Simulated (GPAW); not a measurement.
# H₂ in line between two Sc chains: one junction, four ways to compute it

The conductance of H₂ in line between two Sc chains at zero bias, for electrons of each energy, on one geometry (GPAW), by PBE and DZP basis; PBE and SZP basis; PBE and SZ basis; RPBE and DZP basis. SZ, SZP and DZP are atomic-orbital bases of growing size. The atoms stand where they were built, without relaxation. Both spins are treated alike.

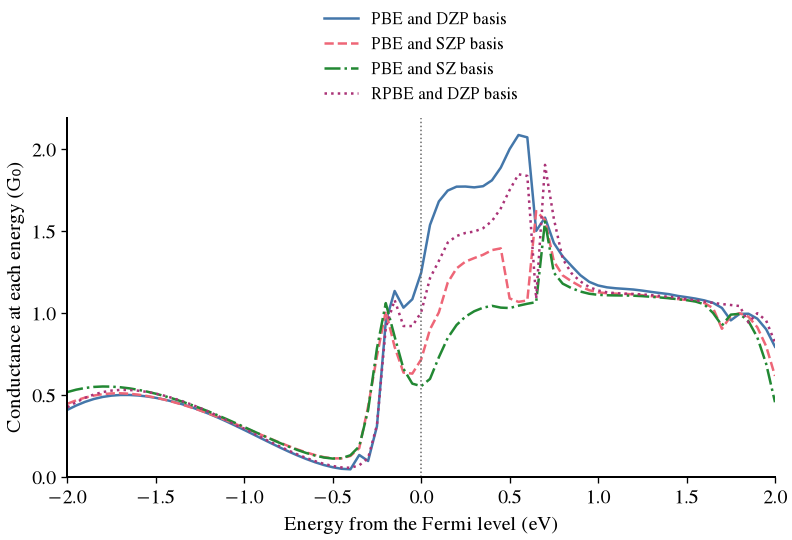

| run | conductance at the Fermi level (G₀ = 2e²/h) |
| --- | --- |
| PBE and DZP basis | 1.24 |
| PBE and SZP basis | 0.716 |
| PBE and SZ basis | 0.553 |
| RPBE and DZP basis | 1.00 |

At the Fermi level the largest conductance, 1.24 G₀ (PBE and DZP basis), is 2.3 times the smallest, 0.553 G₀ (PBE and SZ basis). The largest difference from the first one anywhere in the window is 1.0 G₀. Peaks and dips narrower than the step between energies can be missed or misdrawn.

Wall times in the study that this comes from, which may hold more runs than are used here (GPAW, transmission, Sc6H, 14 atoms, k-mesh 1×1×3, transverse mesh 1×1), all on 1 thread of Arm Neoverse V2, shared host:

| level | basis | wall time |
| --- | --- | --- |
| PBE, LCAO | dzp | 2.6 min |
| PBE, LCAO | szp(dzp) | 100 s |
| PBE, LCAO | sz(dzp) | 76 s |
| RPBE, LCAO | dzp | 2.5 min |
